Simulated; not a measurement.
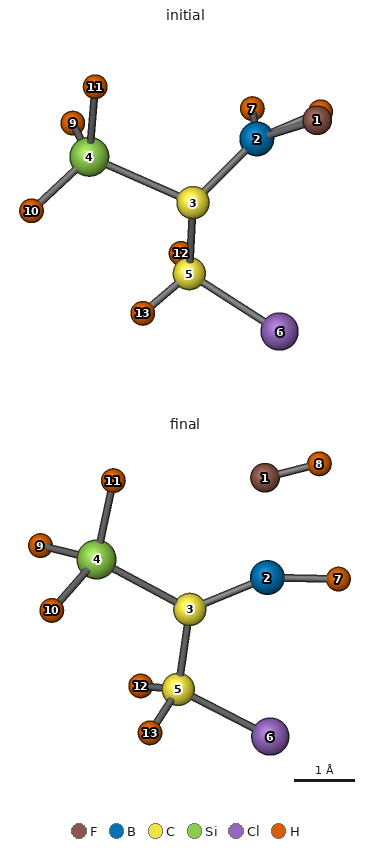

The structure of C₂H₇BClFSi before (top) and after (bottom) a relaxation, at one scale.

The picture is a ball-and-stick view, seen at a tilt.

The run was meant to prepare an end point of a later path (hydrogen shift) calculation, from a guessed geometry; whether the relaxed structure still is that end point isn't judged here.

Method: RKS PBE/def2-SVP. (no spin polarisation; force threshold 0.02 eV/Å; at most 50 steps)

### Summarise the run.

The atom that moves furthest after the best rigid fit is H7 (2.00 Å). By element the largest moves are H 2.00 Å, F 1.24 Å, Cl 0.90 Å, C 0.56 Å, B 0.53 Å, Si 0.18 Å. Among the contacts that change: B2–H8 1.170 → 2.257 Å, F1–B2 1.407 → 1.875 Å, B2–C3 1.567 → 1.420 Å, Si4–H10 1.401 → 1.511 Å. Bonds break, among them: B2–H8 (1.17 → 2.26 Å), F1–B2 (1.41 → 1.87 Å). Among the angles between lasting bonds that change: C3–B2–H7 118.8° → 153.7°, B2–C3–Si4 111.2° → 124.9°, Si4–C3–C5 107.7° → 115.1°. The energy falls by 120.2 kcal/mol in 22 geometry steps. The largest force component goes from 13 to 0.013 eV/Å. The run took 51 s on 2 threads of Intel(R) Xeon(R) Platinum 8488C (Sapphire Rapids), with other jobs on the host, peak memory 0.2 GiB.
